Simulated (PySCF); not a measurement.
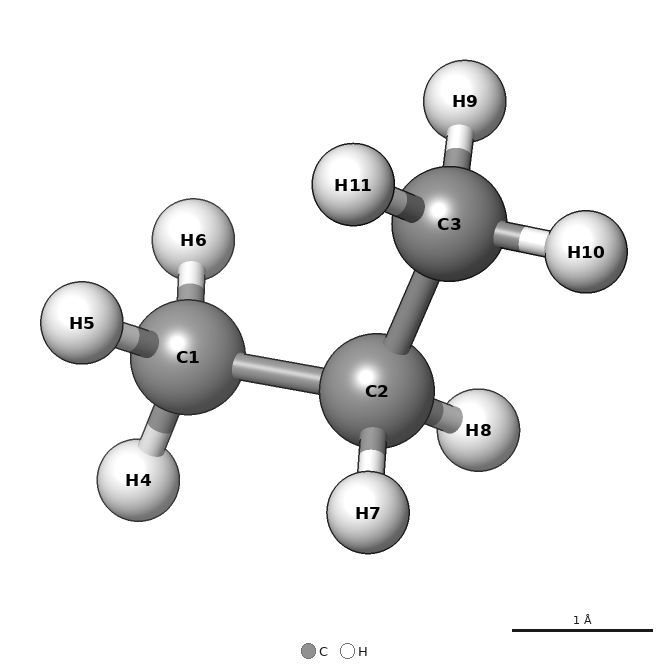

Orthographic view with a scale bar. Computed geometry: PBE0-D3(BJ)/def2-SVP optimisation. No frequency run is at hand to confirm it as a minimum.

Write Cartesian coordinates in Å in the frame of the picture: x to the right, y up, z towards the viewer, origin at the mean of the atomic positions.

```xyz
11
C3H8
C   -1.05  -0.28  -0.69
C    0.30  -0.53  -0.05
C    0.83   0.67   0.73
H   -1.41  -1.17  -1.24
H   -1.81  -0.04   0.07
H   -1.01   0.56  -1.40
H    0.24  -1.40   0.63
H    1.04  -0.81  -0.83
H    0.94   1.55   0.07
H    1.81   0.47   1.18
H    0.14   0.96   1.54
```

Timing: the PBE0-D3(BJ)/def2-SVP geometry optimisation behind this (11 atoms in its input) took 4.9 s of wall time on one thread (processor not recorded).
